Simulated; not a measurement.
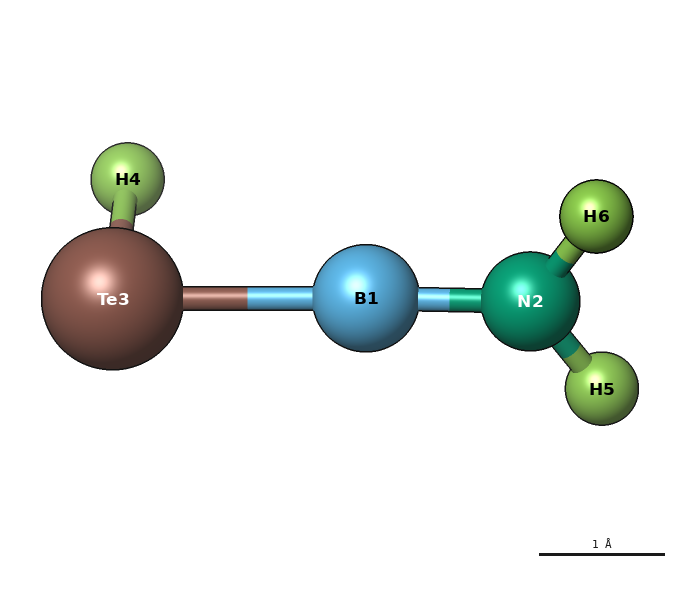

The atoms are numbered. Charge +1, singlet. The computed structure is the end point of a PBE0-D4/def2-TZVP optimisation. No frequency run is at hand to confirm it as a minimum.

Estimate the angles N2–B1–Te3, B1–N2–H5, H5–N2–H6, B1–Te3–H4.

```
    angle  degrees
N2–B1–Te3    177.9
 B1–N2–H5    123.2
 H5–N2–H6    113.6
B1–Te3–H4     87.7
```

Timing: the PBE0-D4/def2-TZVP run behind this (6 atoms in its input) took 17 s of wall time on 2 threads of Arm Neoverse V1. The host was shared, and the program was a development build.
